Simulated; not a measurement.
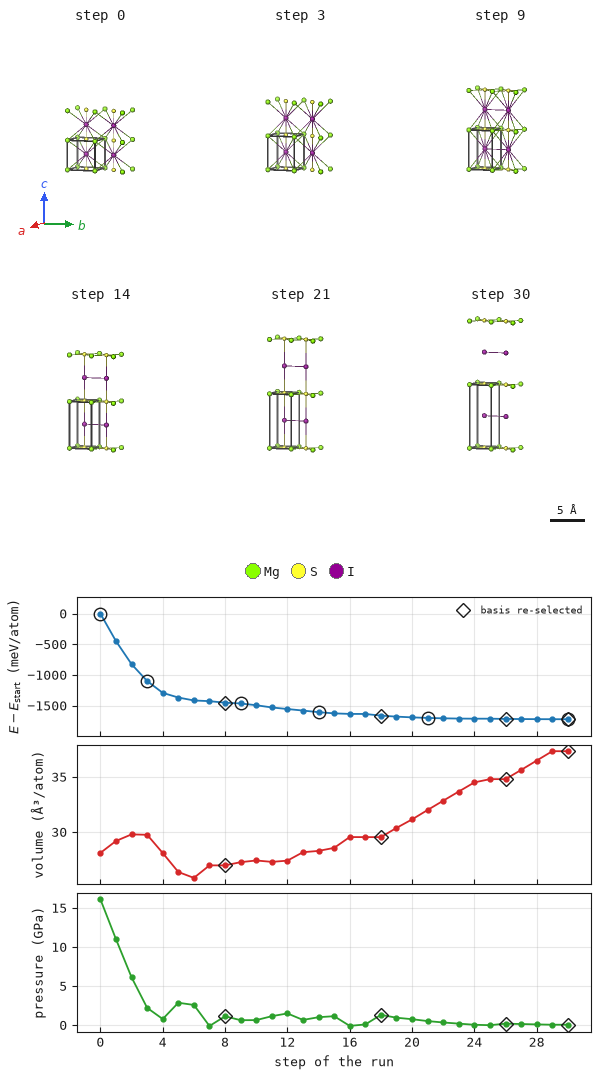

Frames of a relaxation of solid MgSI (a generated structure, set up in P4/mmm) (coarse preliminary run), marked on the history of the run. A ball-and-stick model of the cell of the calculation, repeated 1 × 2 × 2 with one cell outlined, seen slightly off an axis.

All numbers below come from DFT PBE, scalar-relativistic, plane waves, PAW.

Input file:
```yaml
crystal:
  lattice:
    - [4.36459227, 0.0, 0.0]
    - [0.0, 4.36459227, 0.0]
    - [0.0, 0.0, 4.42720093]
  atoms:
    - { symbol: Mg, position: [0.0, 0.0, 0.0] }
    - { symbol: S, position: [0.5, 0.5, 0.0] }
    - { symbol: I, position: [0.5, 0.5, 0.5] }
basis:
  ecutwfc: 420
kpoints:
  mp_grid: { grid: [4, 4, 4] }
hamiltonian:
  xc: pbe
scf:
  occupations: { method: gaussian, width: 0.1 }
  lower_state_search: "off"
output:
  forces: true
  stress: true
  eigenvalues: true
relax:
  adjacent_minimum: "off"
  f_tol: 0.04
  max_steps: 70
  cell: { stress_tol: 0.4 }
```

Launched with:
```bash
dft run input.yaml --threads 1 --pin off --max-ram 2048MiB --backend cpu --events-out ev --progress --plain --runs-dir out
```

Describe the path.

The energy falls by 1721 meV per atom in 26 accepted moves (30 points after the start). All forces vanish by symmetry, so only the cell relaxes. Pressure: 16.11 GPa at the start and 0.05 GPa at the end. The SCF was repeated 4 times at an unchanged geometry on a basis and grid sized afresh for the cell, which shifted the energy by 27.5 meV per atom at most. The atoms keep their places relative to the cell (all moves are under 0.005 Å). Cell: a = b 4.365 → 3.430 Å (−21.4 %), c 4.427 → 9.521 Å (+115.1 %). Volume +32.8 %. Some distances before and after: S2–I3 2.214 → 4.761 Å, Mg1–I3 3.798 → 5.343 Å, I3–I3 4.365 → 3.430 Å, Mg1–S2 3.086 → 2.425 Å. New near contacts form: Mg1–S2 (3.09 → 2.43 Å). Near contacts open: S2–I3 (2.21 → 4.76 Å). The space group stays P4/mmm (No. 123). Energy changes below include the shifts from bases selected anew. From step 0 to 3: volume +5.8 %, energy −1099 meV per atom. From step 3 to 9: volume −8.3 %, energy −365 meV per atom. From step 9 to 14: volume +3.7 %, energy −142 meV per atom. From step 14 to 21: volume +13.1 %, energy −93.7 meV per atom. From step 21 to 30: volume +16.7 %, energy −21.0 meV per atom.

```tsv
step	E − E(0), meV/atom	pressure, GPa	volume, Å³/atom	note
0	0.00	16.11	28.112	
1	-448.16	11.00	29.195	
2	-823.73	6.12	29.792	
3	-1098.84	2.21	29.754	
4	-1291.54	0.78	28.104	
5	-1367.38	2.87	26.381	
6	-1415.22	2.59	25.848	
7	-1426.50	-0.11	26.981	
8	-1451.96	1.14	26.981	same geometry, new basis
9	-1463.97	0.63	27.273	
10	-1493.04	0.64	27.425	
11	-1529.25	1.15	27.300	
12	-1554.85	1.50	27.411	
13	-1579.82	0.67	28.176	
14	-1606.28	1.02	28.294	
15	-1625.59	1.15	28.568	
16	-1634.51	-0.10	29.550	
17	-1635.26	0.09	29.544	
18	-1662.76	1.32	29.544	same geometry, new basis
19	-1678.71	0.95	30.377	
21	-1699.97	0.52	32.003	
22	-1706.30	0.34	32.845	
23	-1710.37	0.19	33.677	
24	-1712.27	0.05	34.505	
25	-1712.39	-0.01	34.800	
26	-1716.13	0.19	34.800	same geometry, new basis
27	-1718.30	0.14	35.634	
28	-1719.82	0.09	36.484	
29	-1720.81	0.05	37.334	
30	-1720.95	0.05	37.334	same geometry, new basis
```

Run time: the PBE cell relaxation behind this (3 atoms in its input) took 68 s (wall time) on one thread of Intel Xeon Platinum 8259CL (Skylake/Cascade Lake), with a peak memory of 0.46 GiB. The host was shared with other jobs. The program was a development build.
